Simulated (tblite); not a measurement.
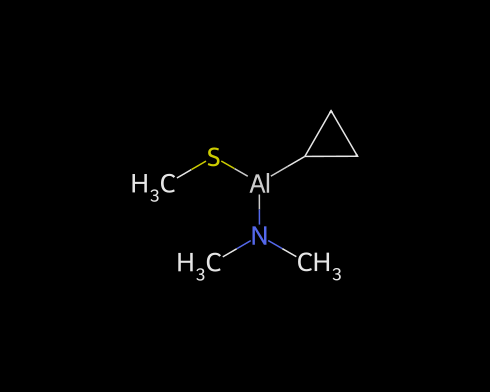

(Drawn from a calculation with tblite.)

Skeletal drawing of a molecule.

Transcribe the drawing into SMILES.

Answer. C[S][Al]([CH]1CC1)[N](C)C

Give the formula, hydrogens included.

Answer. C6H14AlNS.

The GFN2-xTB harmonic vibrations run behind this (23 atoms in its input) needed 1.1 s of wall time on one thread of Intel Xeon 6975P-C, with a peak memory of 0.18 GiB. The host was shared with other jobs.
